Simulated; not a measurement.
A series of calculations on AlNH5Cl

## 1. Relaxation

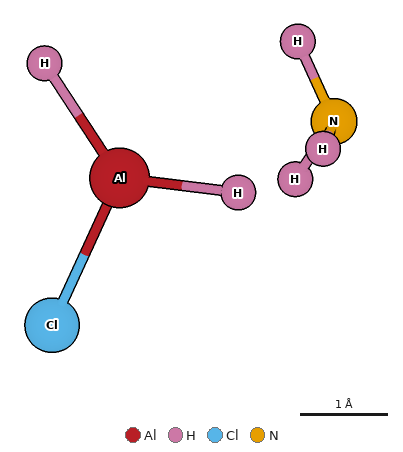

AlNH5Cl, before the relaxation. A ball-and-stick model, seen at a tilt.

The run was meant to prepare an end point of a later path (reaction) calculation, from a guessed geometry; whether the relaxed structure still is that end point isn't judged here.

The calculation used an electronic-structure code, RKS PBE/def2-TZVP.

The input:
```yaml
crystal:
  periodic: [false, false, false]
  atoms:
    - { symbol: Al, position_ang: [0.020517, 0.237126, -0.040685] }
    - { symbol: H, position_ang: [-0.28398, 0.363641, 1.494363] }
    - { symbol: H, position_ang: [1.475617, 0.168604, -0.667438] }
    - { symbol: Cl, position_ang: [-1.637368, 0.27022, -1.356509] }
    - { symbol: "N", position_ang: [-0.379483, -2.48577, 1.408622] }
    - { symbol: H, position_ang: [-1.056637, -2.626216, 0.653111] }
    - { symbol: H, position_ang: [0.561433, -2.71519, 1.079256] }
    - { symbol: H, position_ang: [-0.407599, -1.490215, 1.71708] }
basis:
  gaussian: { orbitals: def2-TZVP }
hamiltonian:
  xc: pbe
relax:
  f_tol: 0.03
  max_steps: 50
```

Command:
```bash
dft run input.yaml --threads 4 --pin off --max-ram 5120MiB --backend cpu --events-out ev --progress --plain --runs-dir out
```

Predict the outcome.

Answer. N5 moves most after the best rigid fit: 0.70 Å. By element the largest moves are N 0.70 Å, H 0.53 Å, Cl 0.42 Å, Al 0.37 Å. Near-neighbour distances that change, for instance: Al1–N5 3.110 → 2.077 Å, Al1–Cl4 2.117 → 2.168 Å, Al1–H2 1.570 → 1.600 Å, N5–H8 1.043 → 1.024 Å. New bonds form, among them: Al1–N5 (3.11 → 2.08 Å). Bond angles that change, for instance: H3–Al1–Cl4 118.3° → 114.8°, H2–Al1–H3 124.6° → 121.4°, H2–Al1–Cl4 117.0° → 114.9°. Over 9 geometry steps the energy falls by 1.169 eV. The largest force component goes from 0.79 to 0.028 eV/Å.

The structure at the end:

```xyz
8

Al   -0.0053   -0.0442    0.1939
H    -0.2442    0.8786    1.4796
H     1.4418   -0.1827   -0.4776
Cl   -1.6639   -0.1162   -1.1997
N    -0.2633   -1.9490    0.9811
H    -1.0439   -2.3859    0.4783
H     0.5665   -2.5355    0.8537
H    -0.4953   -1.9428    1.9785
```

The end point in the same view:

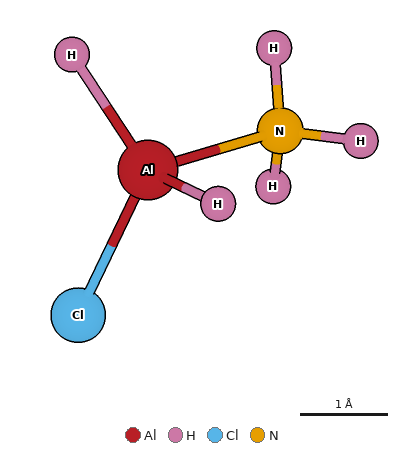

## 2. Relaxation

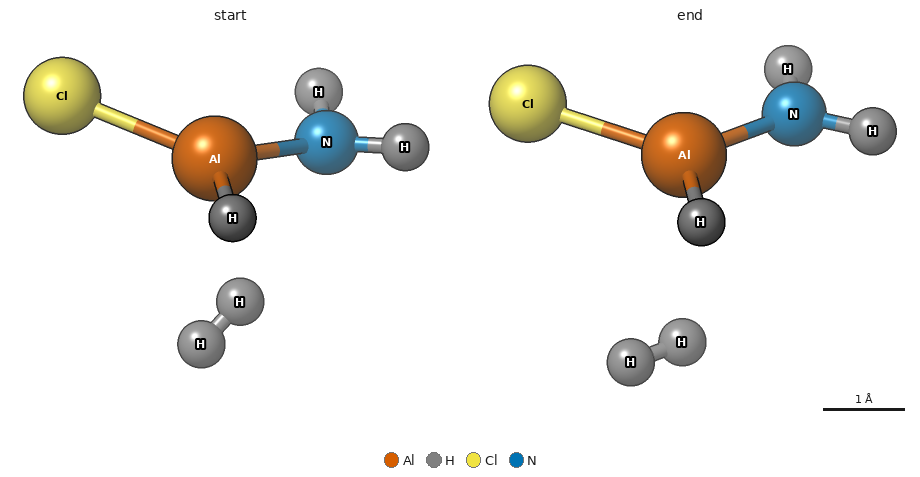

The structure of AlNH5Cl before (left) and after (right) a relaxation, at one scale.

A ball-and-stick model, seen at a tilt.

The run was meant to prepare an end point of a later path (reaction) calculation, from a guessed geometry; whether the relaxed structure still is that end point isn't judged here.

Method: RKS PBE/def2-TZVP. Set-up: no spin polarisation; force threshold 0.03 eV/Å; at most 50 steps.

**What changed between the two?**

An H atom moves most after the best rigid fit: 0.56 Å. Largest moves by element: H 0.56 Å, N 0.39 Å, Cl 0.17 Å, Al 0.15 Å. Among the contacts that change: Al–N 1.868 → 1.771 Å, H–H 0.718 → 0.755 Å, Al–Cl 2.110 → 2.115 Å. Bond angles that change, for instance: Al–N–H 120.9° → 125.1°, Al–N–H 121.4° → 124.3°. The energy falls by 4.93 kcal/mol in 8 geometry steps. The largest force component goes from 1.7 to 0.027 eV/Å. The run took 9.9 s on 4 threads of Arm Neoverse V2, on a shared host, peak memory 0.22 GiB.

Limits of the set-up: the start holds two separate molecules, 2.3 Å apart at their closest, whose relative position is a soft coordinate and is computed without a dispersion correction.

## 3. Path

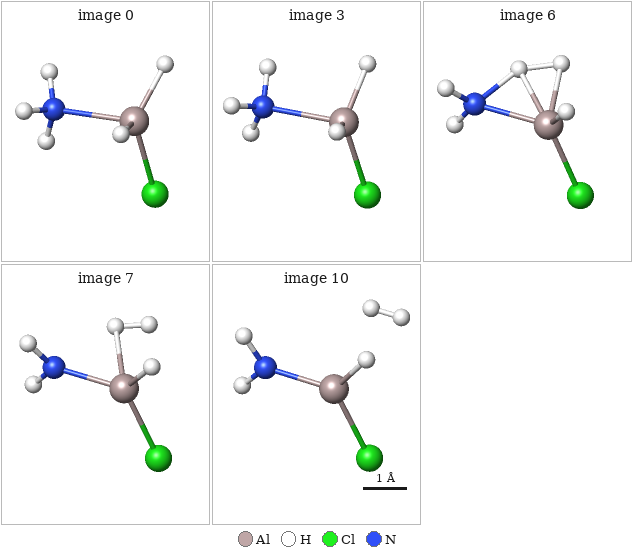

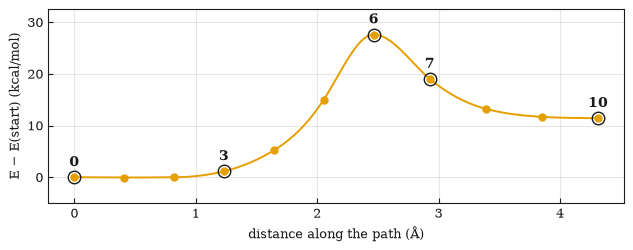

A nudged-elastic-band calculation for AlNH5Cl. Images are numbered from 0 (start) to 10 (end). A ball-and-stick model, seen from a free direction.

All numbers below come from RKS PBE/def2-TZVP. Set-up: 9 movable images; climbing image; force threshold 0.05 eV/Å; iteration limit 60; starting path through a guess of the saddle point.

What happens along the path, and what is the barrier?

Breaking: Al–H (1.60 → 2.94 Å), H–N (1.02 → 3.20 Å). Forming: H–H (2.88 → 0.76 Å). Forward barrier 27.6 kcal/mol, backward barrier 16.2 kcal/mol, with image 6 at the top; the reaction energy is +11.4 kcal/mol. The band converged in 15 iterations. The largest component of the band force went from 12 to 0.018 eV/Å. The climbing image converged on the top of the path. Its vibrational analysis gives one imaginary mode (1126i cm⁻¹), as a transition state must have.
